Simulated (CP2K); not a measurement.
# GeNH4Cl (SMILES [NH2][GeH2][Cl]): GFN2-xTB

Aim: the energy difference between two shapes of GeNH4Cl at GFN2-xTB, from 2 runs. Input form: an ASE script.

Program for the calculation: CP2K 2026.2.

1 further run of the same task is left out (set aside as unsound or not needed).

## (1) The structure to begin with

GeNH4Cl: 7 atoms, total charge 0, spin state singlet. SMILES: `[NH2][GeH2][Cl]`. The shape is that of a PBE0-D4/def2-TZVP optimisation. This is one conformer, not always the lowest.

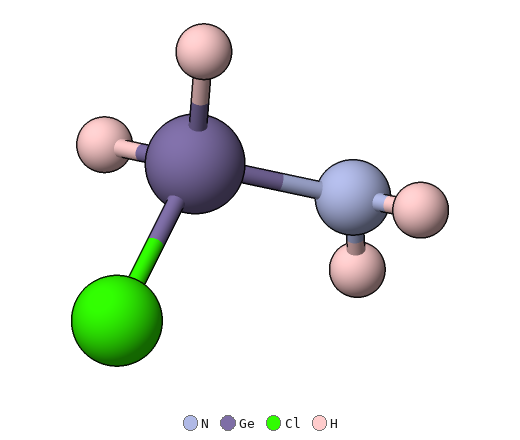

Viewed from a chosen angle; nitrogen light blue, germanium purple, chlorine green, hydrogen pink.

## (2) Energy and gradient at GFN2-xTB

Input file job.py:

```python
import numpy as np
from ase import Atoms
from ase.calculators.cp2k import CP2K

atoms = Atoms(['N', 'Ge', 'Cl', 'H', 'H', 'H', 'H'],
              positions=[(-0.792900, 0.515500, -0.722700),
                         (0.579900, 0.003300, 0.353200),
                         (0.394500, -2.054600, 1.034500),
                         (-1.700900, 0.526800, -0.279600),
                         (-0.858900, 0.014700, -1.597700),
                         (0.559300, 0.864900, 1.617200),
                         (1.880200, 0.061300, -0.450600)])
atoms.set_cell([15.6, 14.9, 15.2])
atoms.center()
template = """
&FORCE_EVAL
    METHOD Quickstep
    &DFT
        CHARGE 0
        MULTIPLICITY 1
        &QS
            METHOD XTB
            EPS_DEFAULT 1.0E-10
            &XTB
                GFN_TYPE TBLITE
                &TBLITE
                    METHOD GFN2
                &END TBLITE
                CHECK_ATOMIC_CHARGES F
            &END XTB
        &END QS
        &POISSON
            PERIODIC NONE
            POISSON_SOLVER ANALYTIC
        &END POISSON
        &SCF
            SCF_GUESS ATOMIC
            EPS_SCF 1.0E-07
            MAX_SCF 150
            ADDED_MOS 8
            &DIAGONALIZATION
                ALGORITHM STANDARD
            &END DIAGONALIZATION
            &MIXING
                METHOD DIRECT_P_MIXING
                ALPHA 0.4
            &END MIXING
        &END SCF
        &PRINT
            &MOMENTS
                PERIODIC F
                REFERENCE COM
                MAX_MOMENT 1
            &END MOMENTS
            &MO ON
                ENERGIES T
                OCCUPATION_NUMBERS T
                NDIGITS 6
                &EACH
                    QS_SCF 0
                &END EACH
                ADD_LAST NUMERIC
            &END MO
            &HIRSHFELD OFF
            &END HIRSHFELD
        &END PRINT
    &END DFT
    &SUBSYS
    &END SUBSYS
&END FORCE_EVAL
"""
cp2k = CP2K(command="cp2k.psmp -s", label="calc", inp=template, basis_set=None, basis_set_file=None, potential_file=None, pseudo_potential=None, xc=None, cutoff=None, max_scf=None, charge=None, uks=False,
            force_eval_method=None, print_level="LOW", poisson_solver=None, stress_tensor=False)
atoms.calc = cp2k
e = atoms.get_potential_energy()
f = atoms.get_forces()
print(f"energy = {e:.6f} eV")
print("forces (eV/angstrom):")
for s, v in zip(atoms.get_chemical_symbols(), f):
    print(f"{s:2s} {v[0]:10.5f} {v[1]:10.5f} {v[2]:10.5f}")
```

Run with:

```sh
$ OMP_NUM_THREADS=1 python job.py
```

The program printed:

```text
energy = -312.452553 eV
forces (eV/angstrom):
N     0.28341   -0.09383    0.22028
Ge    0.18813   -0.37044    0.26532
Cl   -0.02019    0.49584   -0.20560
H    -0.06976   -0.00034   -0.05548
H    -0.07910    0.00375   -0.04389
H     0.03142   -0.12886   -0.37652
H    -0.33392    0.09389    0.19590
```

calc.out:

```text
CP2K| version string:                                       CP2K version 2026.2
 CP2K| Input file name                                                  calc.inp

 GLOBAL| Basis set file name                                           BASIS_SET
 GLOBAL| Potential file name                                           POTENTIAL
 GLOBAL| Coordinate file name                                      __STD_INPUT__
 GLOBAL| Method name                                                        CP2K
 GLOBAL| Project name                                                       calc
 GLOBAL| Run type                                                   ENERGY_FORCE
 GLOBAL| FFT library                                                       FFTW3
 GLOBAL| Diagonalization library                                       ScaLAPACK
 GLOBAL| Global print level                                                  LOW
 GLOBAL| Total number of message passing processes                             1
 GLOBAL| Number of threads for this process                                    1
 GLOBAL| CPU model name                                                  UNKNOWN

 GENERATE|  Preliminary Number of Bonds generated:                             0
 GENERATE|  Achieved consistency in connectivity generation.

 *** WARNING in qs_kind_types.F:2330 :: Information provided in the input ***
 *** file regarding BASIS for KIND <N> will be ignored!                   ***

 *** WARNING in qs_kind_types.F:2330 :: Information provided in the input ***
 *** file regarding BASIS for KIND <Ge> will be ignored!                  ***

 *** WARNING in qs_kind_types.F:2330 :: Information provided in the input ***
 *** file regarding BASIS for KIND <Cl> will be ignored!                  ***

 *** WARNING in qs_kind_types.F:2330 :: Information provided in the input ***
 *** file regarding BASIS for KIND <H> will be ignored!                   ***

[... 78 lines left out ...]
  *** SCF run converged in    18 steps ***
[... 2 lines left out ...]
  Repulsive potential energy:                                   0.05625660487115
[... 1 line left out ...]
  Self-consistent dispersion energy:                           -0.00345705138244
[... 2 lines left out ...]
  Electronic entropic energy:                                  -0.00000000000000
[... 2 lines left out ...]
  Total energy:                                               -11.48242055722757
[... 2 lines left out ...]
 TB_DIPOLE| Dipole type                                             non-periodic
[... 1 line left out ...]
 TB_DIPOLE| Moment [a.u.]          -0.21090277       0.66349385      -0.39264384
[... 1 line left out ...]
 TB_DIPOLE| Derivative [a.u.]       0.00000000       0.00000000       0.00000000
[... 13 lines left out ...]
 ENERGY| Total FORCE_EVAL ( QS ) energy [hartree]            -11.482420557227574

 -------------------------------------------------------------------------------
 -                                                                             -
 -                                T I M I N G                                  -
 -                                                                             -
 -------------------------------------------------------------------------------
 SUBROUTINE                       CALLS  ASD         SELF TIME        TOTAL TIME
                                MAXIMUM       AVERAGE  MAXIMUM  AVERAGE  MAXIMUM
 CP2K                                 1  1.0    0.036    0.036    0.072    0.072
 qs_forces                            1  2.0    0.000    0.000    0.027    0.027
 qs_energies                          1  3.0    0.000    0.000    0.025    0.025
 scf_env_do_scf                       1  4.0    0.000    0.000    0.022    0.022
 scf_env_do_scf_inner_loop           18  5.0    0.002    0.002    0.022    0.022
 qs_scf_new_mos                      18  6.0    0.000    0.000    0.015    0.015
 cp_dbcsr_plus_fm_fm_t               20  7.9    0.000    0.000    0.009    0.009
 calculate_dm_sparse                 19  7.0    0.000    0.000    0.009    0.009
 dbcsr_multiply_generic              20  8.9    0.000    0.000    0.007    0.007
 read_input                           1  2.0    0.004    0.004    0.006    0.006
 make_m2s                            40  9.9    0.000    0.000    0.003    0.003
 rebuild_ks_matrix                   19  6.8    0.000    0.000    0.003    0.003
 build_tblite_ks_matrix              19  7.8    0.003    0.003    0.003    0.003
 qs_ks_update_qs_env                 18  6.0    0.000    0.000    0.003    0.003
 copy_dbcsr_to_fm                    37  7.4    0.000    0.000    0.003    0.003
 -------------------------------------------------------------------------------

 -------------------------------------------------------------------------------
```

Run time: 0.72 s. Hardware: 1 thread of Arm Neoverse V2, shared host.

## (3) The distorted shape at the same level

Input file job.py:

```python
import numpy as np
from ase import Atoms
from ase.calculators.cp2k import CP2K

atoms = Atoms(['N', 'Ge', 'Cl', 'H', 'H', 'H', 'H'],
              positions=[(-0.802452, 0.532831, -0.771296),
                         (0.574261, 0.012618, 0.330987),
                         (0.371418, -2.077658, 1.037100),
                         (-1.710736, 0.490101, -0.291840),
                         (-0.845580, 0.002663, -1.595236),
                         (0.522666, 0.845104, 1.609125),
                         (1.863706, 0.044278, -0.422910)])
atoms.set_cell([15.6, 14.9, 15.2])
atoms.center()
cp2k_input = """
&FORCE_EVAL
   METHOD Quickstep
   &DFT
      &QS
         METHOD XTB
         EPS_DEFAULT 1.0E-10
         &XTB
            GFN_TYPE TBLITE
            &TBLITE
               METHOD GFN2
            &END TBLITE
            CHECK_ATOMIC_CHARGES F
         &END XTB
      &END QS
      # isolated system
      &POISSON
         PERIODIC NONE
         POISSON_SOLVER ANALYTIC
      &END POISSON
      &SCF
         SCF_GUESS ATOMIC
         EPS_SCF 1.0E-07
         MAX_SCF 150
         ADDED_MOS 8
         &DIAGONALIZATION
            ALGORITHM STANDARD
         &END DIAGONALIZATION
         &MIXING
            METHOD DIRECT_P_MIXING
            ALPHA 0.4
         &END MIXING
      &END SCF
      # extra output
      &PRINT
         &MOMENTS
            PERIODIC F
            REFERENCE COM
            MAX_MOMENT 1
         &END MOMENTS
         &MO ON
            ENERGIES T
            OCCUPATION_NUMBERS T
            NDIGITS 6
            &EACH
               QS_SCF 0
            &END EACH
            ADD_LAST NUMERIC
         &END MO
         &HIRSHFELD OFF
         &END HIRSHFELD
      &END PRINT
   &END DFT
   &SUBSYS
   &END SUBSYS
&END FORCE_EVAL
"""
calc = CP2K(command="cp2k.psmp -s", label="mol", inp=cp2k_input, basis_set=None, basis_set_file=None, potential_file=None, pseudo_potential=None, xc=None, cutoff=None, max_scf=None, charge=None, uks=False,
            force_eval_method=None, print_level="LOW", poisson_solver=None, stress_tensor=False)
atoms.calc = calc
e = atoms.get_potential_energy()
f = atoms.get_forces()
print(f"energy = {e:.6f} eV")
print("forces (eV/angstrom):")
for s, v in zip(atoms.get_chemical_symbols(), f):
    print(f"{s:2s} {v[0]:10.5f} {v[1]:10.5f} {v[2]:10.5f}")
```

Run with:

```sh
$ OMP_NUM_THREADS=1 python job.py
```

The program printed:

```text
energy = -312.381416 eV
forces (eV/angstrom):
N     0.06893    0.43425    1.88535
Ge   -0.39458   -0.62414    0.51741
Cl   -0.00439    0.78886   -0.33762
H     0.43202    0.04738   -0.39815
H    -0.21581   -0.70031   -1.24266
H     0.05434   -0.07665   -0.36707
H     0.05949    0.13061   -0.05726
```

mol.out:

```text
CP2K| version string:                                       CP2K version 2026.2
 CP2K| Input file name                                                   mol.inp

 GLOBAL| Basis set file name                                           BASIS_SET
 GLOBAL| Potential file name                                           POTENTIAL
 GLOBAL| Coordinate file name                                      __STD_INPUT__
 GLOBAL| Method name                                                        CP2K
 GLOBAL| Project name                                                        mol
 GLOBAL| Run type                                                   ENERGY_FORCE
 GLOBAL| FFT library                                                       FFTW3
 GLOBAL| Diagonalization library                                       ScaLAPACK
 GLOBAL| Global print level                                                  LOW
 GLOBAL| Total number of message passing processes                             1
 GLOBAL| Number of threads for this process                                    1
 GLOBAL| CPU model name                                                  UNKNOWN

 GENERATE|  Preliminary Number of Bonds generated:                             0
 GENERATE|  Achieved consistency in connectivity generation.

 *** WARNING in qs_kind_types.F:2330 :: Information provided in the input ***
 *** file regarding BASIS for KIND <N> will be ignored!                   ***

 *** WARNING in qs_kind_types.F:2330 :: Information provided in the input ***
 *** file regarding BASIS for KIND <Ge> will be ignored!                  ***

 *** WARNING in qs_kind_types.F:2330 :: Information provided in the input ***
 *** file regarding BASIS for KIND <Cl> will be ignored!                  ***

 *** WARNING in qs_kind_types.F:2330 :: Information provided in the input ***
 *** file regarding BASIS for KIND <H> will be ignored!                   ***

[... 80 lines left out ...]
  *** SCF run converged in    20 steps ***
[... 2 lines left out ...]
  Repulsive potential energy:                                   0.05938158701607
[... 1 line left out ...]
  Self-consistent dispersion energy:                           -0.00342120883876
[... 2 lines left out ...]
  Electronic entropic energy:                                  -0.00000000000000
[... 2 lines left out ...]
  Total energy:                                               -11.47980632223810
[... 2 lines left out ...]
 TB_DIPOLE| Dipole type                                             non-periodic
[... 1 line left out ...]
 TB_DIPOLE| Moment [a.u.]          -0.16176992       0.72035417      -0.42001316
[... 1 line left out ...]
 TB_DIPOLE| Derivative [a.u.]       0.00000000       0.00000000       0.00000000
[... 13 lines left out ...]
 ENERGY| Total FORCE_EVAL ( QS ) energy [hartree]            -11.479806322238103

 -------------------------------------------------------------------------------
 -                                                                             -
 -                                T I M I N G                                  -
 -                                                                             -
 -------------------------------------------------------------------------------
 SUBROUTINE                       CALLS  ASD         SELF TIME        TOTAL TIME
                                MAXIMUM       AVERAGE  MAXIMUM  AVERAGE  MAXIMUM
 CP2K                                 1  1.0    0.038    0.038    0.077    0.077
 qs_forces                            1  2.0    0.000    0.000    0.030    0.030
 qs_energies                          1  3.0    0.000    0.000    0.028    0.028
 scf_env_do_scf                       1  4.0    0.000    0.000    0.025    0.025
 scf_env_do_scf_inner_loop           20  5.0    0.003    0.003    0.025    0.025
 qs_scf_new_mos                      20  6.0    0.000    0.000    0.017    0.017
 cp_dbcsr_plus_fm_fm_t               22  7.9    0.000    0.000    0.010    0.010
 calculate_dm_sparse                 21  7.0    0.000    0.000    0.010    0.010
 dbcsr_multiply_generic              22  8.9    0.001    0.001    0.008    0.008
 read_input                           1  2.0    0.003    0.003    0.006    0.006
 make_m2s                            44  9.9    0.000    0.000    0.004    0.004
 rebuild_ks_matrix                   21  6.9    0.000    0.000    0.004    0.004
 build_tblite_ks_matrix              21  7.9    0.003    0.003    0.004    0.004
 qs_ks_update_qs_env                 20  6.0    0.000    0.000    0.004    0.004
 copy_dbcsr_to_fm                    41  7.4    0.000    0.000    0.004    0.004
 -------------------------------------------------------------------------------

 -------------------------------------------------------------------------------
```

Wall time 0.74 s (1 thread of Arm Neoverse V2, shared host).

## (4) Results

Level: GFN2-xTB.

| quantity | value |
| --- | --- |
| first shape: total energy | -11.48242 Eh |
| first shape: dipole moment (from atomic charges alone) | 2.03 D |
| first shape: HOMO energy | -11.04 eV |
| first shape: LUMO energy | -4.10 eV |
| first shape: HOMO–LUMO gap | 6.94 eV |
| distorted shape: total energy | -11.47981 Eh |
| distorted shape: dipole moment (from atomic charges alone) | 2.16 D |
| distorted shape: HOMO energy | -11.10 eV |
| distorted shape: LUMO energy | -4.39 eV |
| distorted shape: HOMO–LUMO gap | 6.71 eV |
| energy change with the atoms displaced | 0.071 eV |

With the atoms displaced the energy rises by 0.07 eV (1.6 kcal/mol). The first shape isn't relaxed at this level, so the change isn't measured from a minimum. The dipole (first shape) comes from point charges on the atoms alone, without atomic dipoles, so it is partial. The dipole (distorted shape) comes from point charges on the atoms alone, without atomic dipoles, so it is partial.
